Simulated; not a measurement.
# Calculations on GeH3F

## 1. Relaxation

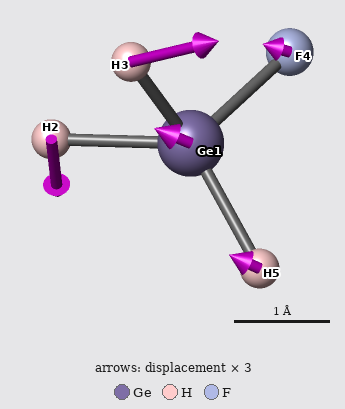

This is a relaxation of GeH₃F. The starting structure is drawn; purple arrows show the displacements, magnified 3 times. The two geometries are superimposed by the best rigid fit.

The picture is a ball-and-stick view, seen at a tilt.

The run was meant to prepare an end point of a later path (reaction) calculation, from a guessed geometry; whether the relaxed structure still is that end point isn't judged here.

All numbers below come from RKS revPBE/def2-SVPD. Set-up: no spin polarisation; force threshold 0.03 eV/Å; at most 50 steps.

Which element moves most?

Hydrogen: up to 0.38 Å, against 0.15 Å for germanium.

What happened in the run?

The largest moves after the best rigid fit, 0.38 Å, are those of H2 and H3. Largest moves by element: H 0.38 Å, Ge 0.15 Å, F 0.11 Å. Among the contacts that change: Ge1–H2 1.530 → 1.548 Å, Ge1–F4 1.784 → 1.793 Å. Bond angles that change, for instance: H2–Ge1–H3 78.0° → 112.9°, H2–Ge1–H5 122.2° → 112.9°, H2–Ge1–F4 112.0° → 105.8°. After 5 geometry steps the energy has fallen by 65.8 kJ/mol. The largest force component goes from 1.6 to 0.0011 eV/Å. Cost: 4.2 s on 2 threads of Intel(R) Xeon(R) Platinum 8488C (Sapphire Rapids), on a shared host, peak memory 0.16 GiB.

## 2. Relaxation

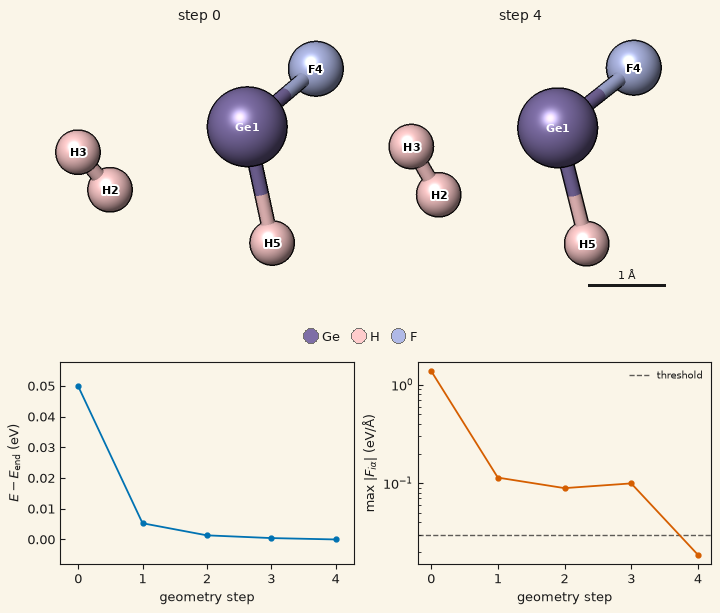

First and last geometry of a relaxation of GeH3F, with the history of the run. A ball-and-stick model, seen at a tilt.

The run was meant to prepare an end point of a later path (reaction) calculation, from a guessed geometry; whether the relaxed structure still is that end point isn't judged here.

Level of theory: RKS revPBE/def2-SVPD.

The input:
```yaml
crystal:
  periodic: [false, false, false]
  atoms:
    - { symbol: Ge, position_ang: [-0.018518, -0.051313, -1.06635] }
    - { symbol: H, position_ang: [1.186316, -0.14818, 1.404092] }
    - { symbol: H, position_ang: [1.756241, 0.089951, 1.028878] }
    - { symbol: F, position_ang: [-0.950509, 1.357603, -0.398896] }
    - { symbol: H, position_ang: [-0.75893, -1.141961, -0.108224] }
basis:
  gaussian: { orbitals: def2-SVPD }
hamiltonian:
  xc: revpbe
relax:
  f_tol: 0.03
  max_steps: 50
```

Launched with:
```bash
dft run input.yaml --threads 2 --pin off --max-ram 3072MiB --backend cpu --events-out ev --progress --plain --runs-dir out
```

**Read the history and describe the run.**

It converged. H3 moves most after the best rigid fit: 0.19 Å. Largest moves by element: H 0.19 Å, Ge 0.16 Å, F 0.04 Å. Near-neighbour distances that change, for instance: H2–H3 0.723 → 0.775 Å. The energy falls by 0.050 eV in 4 geometry steps. The largest force component goes from 1.4 to 0.019 eV/Å.

Limits of the set-up: the start holds two separate molecules, 2.7 Å apart at their closest, whose relative position is a soft coordinate and is computed without a dispersion correction.

## 3. Path

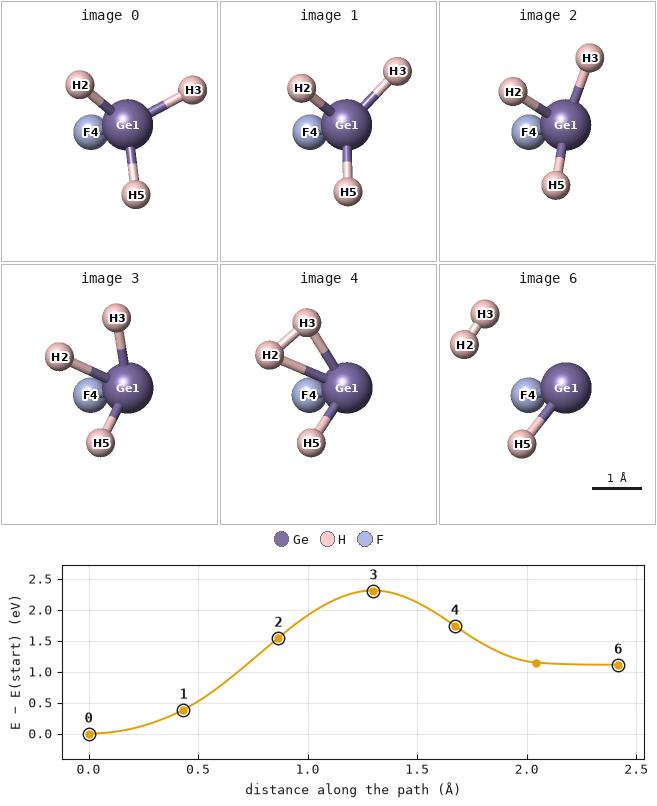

A search for the minimum-energy path of GeH3F by the nudged elastic band. Images are numbered from 0 (start) to 6 (end). A ball-and-stick model, seen from a free direction.

All numbers below come from RKS revPBE/def2-SVPD.

Input file:
```yaml
crystal:
  periodic: [false, false, false]
  atoms:
    - { symbol: Ge, position_ang: [0.292538, -0.065419, 0.206988] }
    - { symbol: H, position_ang: [0.243085, 0.017301, 1.75168] }
    - { symbol: H, position_ang: [1.732525, 0.017447, -0.354199] }
    - { symbol: F, position_ang: [-0.548419, 1.402477, -0.387701] }
    - { symbol: H, position_ang: [-0.50513, -1.265706, -0.357268] }
basis:
  gaussian: { orbitals: def2-SVPD }
hamiltonian:
  xc: revpbe
neb:
  order_check: false
  images: 5
  f_tol: 0.05
  max_iterations: 60
  final_atoms:
    - { symbol: Ge, position_ang: [0.10519283, -0.09777649, -0.94451967] }
    - { symbol: H, position_ang: [1.06081903, -0.2280172, 1.33752477] }
    - { symbol: H, position_ang: [1.62397083, 0.10281139, 0.91980079] }
    - { symbol: F, position_ang: [-0.8120564, 1.4045261, -0.48389175] }
    - { symbol: H, position_ang: [-0.76332728, -1.0754438, 0.03058585] }
  initial_path:
    images:
      - { positions_ang: [[0.292538, -0.065419, 0.206988], [0.243085, 0.017301, 1.75168], [1.732525, 0.017447, -0.354199], [-0.548419, 1.402477, -0.387701], [-0.50513, -1.265706, -0.357268]] }
      - { positions_ang: [[0.19500522, -0.04324318, 0.13797591], [0.52079343, 0.00982033, 1.62770684], [1.70819074, 0.00992387, -0.05104302], [-0.62801047, 1.39352066, -0.4439628], [-0.58137991, -1.26392168, -0.41117693]] }
      - { positions_ang: [[0.09747245, -0.02106737, 0.06896382], [0.79850185, 0.00233966, 1.50373367], [1.68385648, 0.00240074, 0.25211297], [-0.70760195, 1.38456432, -0.5002246], [-0.65762983, -1.26213735, -0.46508585]] }
      - { positions_ang: [[-6.033e-05, 0.00110845, -4.827e-05], [1.07621028, -0.00514101, 1.37976051], [1.65952221, -0.00512239, 0.55526895], [-0.78719342, 1.37560798, -0.5564864], [-0.73387974, -1.26035303, -0.51899478]] }
      - { positions_ang: [[0.03502406, -0.0318532, -0.31487207], [1.07107986, -0.07943307, 1.36568193], [1.64767175, 0.03085554, 0.67677956], [-0.79548108, 1.38524735, -0.53228819], [-0.74369559, -1.19871662, -0.33580124]] }
      - { positions_ang: [[0.07010844, -0.06481485, -0.62969587], [1.06594945, -0.15372513, 1.35160335], [1.63582129, 0.06683347, 0.79829018], [-0.80376874, 1.39488672, -0.50808997], [-0.75351144, -1.13708021, -0.15260769]] }
      - { positions_ang: [[0.10519283, -0.09777649, -0.94451967], [1.06081903, -0.2280172, 1.33752477], [1.62397083, 0.10281139, 0.91980079], [-0.8120564, 1.4045261, -0.48389175], [-0.76332728, -1.0754438, 0.03058585]] }
```

Run as
```bash
dft run input.yaml --threads 2 --pin off --max-ram 3072MiB --backend cpu --events-out ev --progress --plain --runs-dir out
```

> Describe the mechanism and the energy profile.

Breaking: Ge1–H2 (1.55 → 1.77 at the top → 2.48 Å), Ge1–H3 (1.55 → 1.57 at the top → 2.41 Å). Forming: H2–H3 (2.58 → 1.46 at the top → 0.78 Å). The energy climbs by 2.31 eV to image 3 and then falls by 1.20 eV, so the end point sits at +1.11 eV. The band is converged. At the top, the vibrational analysis gives one imaginary mode (1036i cm⁻¹), as a transition state must have.
